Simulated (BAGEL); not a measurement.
# SiNH3ClF (SMILES N[SiH](F)Cl): levels of theory compared

We compute a comparison of 4 runs (B3LYP/6-31G*, B3LYP/def2-SVP, PBE0/def2-SVP, RI-MP2/def2-SVP) of SiNH3ClF. 

Program for the calculation: BAGEL 1.2.2.

1 further run of the same task is left out (it didn't finish).

## (1) The system as given

SiNH3ClF has 7 atoms, charge 0, and is taken as a singlet. SMILES: `N[SiH](F)Cl`. Geometry: relaxed at PBE0-D4/def2-TZVP. This is one conformer, not always the lowest.

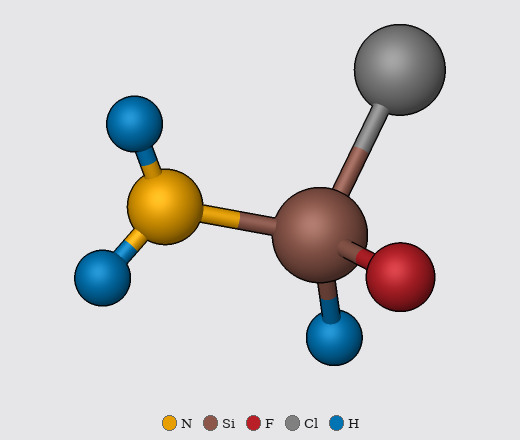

The structure, seen from a chosen angle (nitrogen amber, silicon brown, fluorine red, chlorine grey, hydrogen blue).

## (2) A single-point energy at B3LYP/6-31G(d) (density fitting with qzvpp-jkfit, spherical functions) (run 1)

input.json

```json
{ "bagel": [

{
  "title": "molecule",
  "basis": "6-31gs.json",
  "df_basis": "qzvpp-jkfit",
  "angstrom": true,
  "geometry": [
    { "atom": "N", "xyz": [   -0.717200,   -0.734700,   -0.309900 ] },
    { "atom": "Si", "xyz": [    0.501500,    0.342900,    0.130400 ] },
    { "atom": "F", "xyz": [    0.745100,    0.460300,    1.700700 ] },
    { "atom": "Cl", "xyz": [   -0.054300,    2.205200,   -0.486900 ] },
    { "atom": "H", "xyz": [   -1.691000,   -0.482900,   -0.285700 ] },
    { "atom": "H", "xyz": [   -0.573900,   -1.730700,   -0.293500 ] },
    { "atom": "H", "xyz": [    1.789800,   -0.060200,   -0.455100 ] }
  ]
},
{
  "title": "ks",
  "xc_func": "b3lyp",
  "charge": 0
},
{
  "title": "print",
  "file": "orbitals.molden",
  "orbitals": true
}

]}
```

The basis set 6-31G* is read from a file made from the Basis Set Exchange's data (not shown).

Started as:

```
$ BAGEL_NUM_THREADS=1 BAGEL input.json > input.out
```

Output:

```text
* using 1 threads per process

  ===============================================================
  ===============================================================

  *** Geometry ***

  { "atom" : "N", "xyz" : [     -1.355312,     -1.388382,     -0.585626 ] },
  { "atom" : "Si", "xyz" : [      0.947698,      0.647987,      0.246420 ] },
  { "atom" : "F", "xyz" : [      1.408035,      0.869841,      3.213857 ] },
  { "atom" : "Cl", "xyz" : [     -0.102612,      4.167224,     -0.920108 ] },
  { "atom" : "H", "xyz" : [     -3.195527,     -0.912549,     -0.539895 ] },
  { "atom" : "H", "xyz" : [     -1.084514,     -3.270549,     -0.554635 ] },
  { "atom" : "H", "xyz" : [      3.382232,     -0.113762,     -0.860014 ] },

  Number of auxiliary basis functions:      464

  Since a DF basis is specified, we compute 2- and 3-index integrals:
    o Being stored without compression. Storage requirement is 0.018 GB

  Number of basis functions:       70
  Number of electrons      :       50

    * METHOD: MOLECULE                             0.20

  *** Kohn-Sham DFT ***

    * Removing 12693 points whose weight is below 1.00e-10
    * Grid points: 91649

  === Nuclear Repulsion ===
   228.9084538153

       - DIIS with orbital gradients will be used.

  === KS iteration (b3lyp / 6-31gs.json) ===
      0       -876.78955535          0.14564374           0.31
      1       -834.12067839          0.16457572           0.29
      2       -854.35234438          0.18501669           0.29
      3       -887.16558861          0.13650345           0.30
      4       -905.15295639          0.05206863           0.30
      5       -905.53543189          0.04059705           0.29
      6       -906.13058959          0.01293009           0.30
      7       -906.18997500          0.00885247           0.30
      8       -906.21783599          0.00188477           0.31
      9       -906.21969190          0.00062410           0.30
     10       -906.21997252          0.00007540           0.29
     11       -906.21997604          0.00001373           0.29
     12       -906.21997610          0.00000547           0.28
     13       -906.21997611          0.00000183           0.28
     14       -906.21997611          0.00000026           0.29
     15       -906.21997611          0.00000005           0.29
     16       -906.21997611          0.00000003           0.28
     17       -906.21997611          0.00000001           0.28
    * SCF iteration converged.

    * Permanent dipole moment:
           (    0.386666,     1.009871,     0.223725) a.u.

    * METHOD: KS                                   5.62

    * METHOD: PRINT                                0.01

  ===============================================================
```

Run time: 6 s. Hardware: 1 thread of Arm Neoverse V2, shared host; peak memory 0.34 GiB.

## (3) A single-point energy at B3LYP/def2-SVP (density fitting with qzvpp-jkfit) (run 2)

dft.json

```json
{ "bagel": [

{
  "title": "molecule",
  "basis": "svp",
  "df_basis": "qzvpp-jkfit",
  "angstrom": "true",
  "geometry": [
    { "atom": "N", "xyz": [   -0.717200,   -0.734700,   -0.309900 ] },
    { "atom": "Si", "xyz": [    0.501500,    0.342900,    0.130400 ] },
    { "atom": "F", "xyz": [    0.745100,    0.460300,    1.700700 ] },
    { "atom": "Cl", "xyz": [   -0.054300,    2.205200,   -0.486900 ] },
    { "atom": "H", "xyz": [   -1.691000,   -0.482900,   -0.285700 ] },
    { "atom": "H", "xyz": [   -0.573900,   -1.730700,   -0.293500 ] },
    { "atom": "H", "xyz": [    1.789800,   -0.060200,   -0.455100 ] }
  ]
},
{ "title": "ks", "xc_func": "b3lyp", "charge": 0 },
{ "title": "print", "file": "orbitals.molden", "orbitals": "true" }

]}
```

Started as:

```
$ BAGEL_NUM_THREADS=1 BAGEL dft.json > dft.out
```

Output:

```text
* using 1 threads per process

  ===============================================================
  ===============================================================

  *** Geometry ***

  { "atom" : "N", "xyz" : [     -1.355312,     -1.388382,     -0.585626 ] },
  { "atom" : "Si", "xyz" : [      0.947698,      0.647987,      0.246420 ] },
  { "atom" : "F", "xyz" : [      1.408035,      0.869841,      3.213857 ] },
  { "atom" : "Cl", "xyz" : [     -0.102612,      4.167224,     -0.920108 ] },
  { "atom" : "H", "xyz" : [     -3.195527,     -0.912549,     -0.539895 ] },
  { "atom" : "H", "xyz" : [     -1.084514,     -3.270549,     -0.554635 ] },
  { "atom" : "H", "xyz" : [      3.382232,     -0.113762,     -0.860014 ] },

  Number of auxiliary basis functions:      464

  Since a DF basis is specified, we compute 2- and 3-index integrals:
    o Being stored without compression. Storage requirement is 0.023 GB

  Number of basis functions:       79
  Number of electrons      :       50

    * METHOD: MOLECULE                             0.18

  *** Kohn-Sham DFT ***

    * Removing 12693 points whose weight is below 1.00e-10
    * Grid points: 91649

  === Nuclear Repulsion ===
   228.9084538153

       - DIIS with orbital gradients will be used.

  === KS iteration (b3lyp / svp) ===
      0       -877.46472128          0.11163284           0.32
      1       -818.61860950          0.17938283           0.31
      2       -862.25349311          0.14720542           0.31
      3       -900.27774292          0.10262619           0.31
      4       -905.24423284          0.03796365           0.31
      5       -905.63205961          0.02460151           0.31
      6       -905.86331442          0.00846853           0.31
      7       -905.90272891          0.00249279           0.32
      8       -905.90657964          0.00087107           0.32
      9       -905.90690693          0.00016296           0.32
     10       -905.90692028          0.00002152           0.32
     11       -905.90692038          0.00001812           0.32
     12       -905.90692049          0.00000896           0.32
     13       -905.90692053          0.00000106           0.32
     14       -905.90692053          0.00000056           0.32
     15       -905.90692053          0.00000011           0.32
     16       -905.90692053          0.00000002           0.33
     17       -905.90692053          0.00000001           0.32
    * SCF iteration converged.

    * Permanent dipole moment:
           (    0.417804,     0.868462,     0.286634) a.u.

    * METHOD: KS                                   6.07

    * METHOD: PRINT                                0.01

  ===============================================================
```

Wall time 6.6 s (1 thread of Arm Neoverse V2, shared host); peak memory 0.37 GiB.

Run 3 isn't shown in full; the table further down has it.

## (4) A single-point energy at RI-MP2/def2-SVP (density fitting with qzvpp-jkfit) (run 4)

input.json: that of step 2 with these lines changed.

```diff
@@ -4,3 +4,3 @@
   "title": "molecule",
-  "basis": "6-31gs.json",
+  "basis": "svp",
   "df_basis": "qzvpp-jkfit",
@@ -17,12 +17,4 @@
 },
-{
-  "title": "ks",
-  "xc_func": "b3lyp",
-  "charge": 0
-},
-{
-  "title": "print",
-  "file": "orbitals.molden",
-  "orbitals": true
-}
+{ "title": "hf" },
+{ "title": "mp2", "ncore": 12 }
```

Started as:

```
$ BAGEL_NUM_THREADS=1 BAGEL input.json > input.out
```

Output:

```text
* using 1 threads per process

  ===============================================================
  ===============================================================

  *** Geometry ***

  { "atom" : "N", "xyz" : [     -1.355312,     -1.388382,     -0.585626 ] },
  { "atom" : "Si", "xyz" : [      0.947698,      0.647987,      0.246420 ] },
  { "atom" : "F", "xyz" : [      1.408035,      0.869841,      3.213857 ] },
  { "atom" : "Cl", "xyz" : [     -0.102612,      4.167224,     -0.920108 ] },
  { "atom" : "H", "xyz" : [     -3.195527,     -0.912549,     -0.539895 ] },
  { "atom" : "H", "xyz" : [     -1.084514,     -3.270549,     -0.554635 ] },
  { "atom" : "H", "xyz" : [      3.382232,     -0.113762,     -0.860014 ] },

  Number of auxiliary basis functions:      464

  Since a DF basis is specified, we compute 2- and 3-index integrals:
    o Being stored without compression. Storage requirement is 0.023 GB

  Number of basis functions:       79
  Number of electrons      :       50

    * METHOD: MOLECULE                             0.19

  *** RHF ***

  === Nuclear Repulsion ===
   228.9084538153

      * DIIS with orbital gradients will be used.

  === RHF iteration (svp) ===
      0       -903.65275595          0.02052538           0.07
      1       -903.79657134          0.01202337           0.07
      2       -903.85744195          0.00113006           0.07
      3       -903.85824297          0.00039945           0.07
      4       -903.85832446          0.00007283           0.07
      5       -903.85832769          0.00001916           0.07
      6       -903.85832797          0.00000671           0.07
      7       -903.85832802          0.00000136           0.07
      8       -903.85832802          0.00000032           0.07
      9       -903.85832802          0.00000011           0.07
     10       -903.85832802          0.00000004           0.07
     11       -903.85832802          0.00000001           0.07
     12       -903.85832802          0.00000000           0.07
    * SCF iteration converged.

    * Permanent dipole moment:
           (    0.382402,     0.943232,     0.341749) a.u.

    * METHOD: HF                                   1.07

  *** RHF ***

  === Nuclear Repulsion ===
   228.9084538153

      * DIIS with orbital gradients will be used.

  === RHF iteration (svp) ===
      0       -903.85832802          0.00000000           0.07
    * SCF iteration converged.

    * Permanent dipole moment:
           (    0.382402,     0.943232,     0.341749) a.u.

  === DF-MP2 calculation ===

    * freezing 12 orbitals
    * 3-index integral transformation done
    * assembly done

      MP2 correlation energy:   -0.5807018427      0.04

      MP2 total energy:       -904.4390298608

    * METHOD: MP2                                  0.18

  ===============================================================
```

Run time: 1.6 s. Hardware: 1 thread of Arm Neoverse V2, shared host; peak memory 0.11 GiB.

## (5) The series

```
run                                                                 level  frozen core orbitals  energy (Eh)  dipole moment (D)  HOMO energy (eV)  LUMO energy (eV)  wall time
  1  B3LYP/6-31G* (density fitting with qzvpp-jkfit, spherical functions)                     –  -906.219976               2.81             -7.80              1.12        6 s
  2                     B3LYP/def2-SVP (density fitting with qzvpp-jkfit)                     –  -905.906921               2.56             -7.77              1.03      6.6 s
  3                      PBE0/def2-SVP (density fitting with qzvpp-jkfit)                     –  -905.444794               2.62             -8.12              1.37      6.6 s
  4                    RI-MP2/def2-SVP (density fitting with qzvpp-jkfit)                    12  -904.439030                  –                 –                 –      1.6 s
```

## (6) What came out

```
                                           quantity          value
                                run 4: total energy  -904.43903 Eh
run 4: correlation energy (12 core orbitals frozen)     -580.7 mEh
```

What this shows: Over runs 1, 2, 3 the dipole moment (its size) runs from 2.56 D (B3LYP/def2-SVP) to 2.81 D (B3LYP/6-31G*). Over runs 1, 2, 3 the HOMO–LUMO gap runs from 8.81 eV (B3LYP/def2-SVP) to 9.49 eV (PBE0/def2-SVP). Totals of different functionals can't be ranked against each other. All runs together took 21 s, the longest 6.6 s.
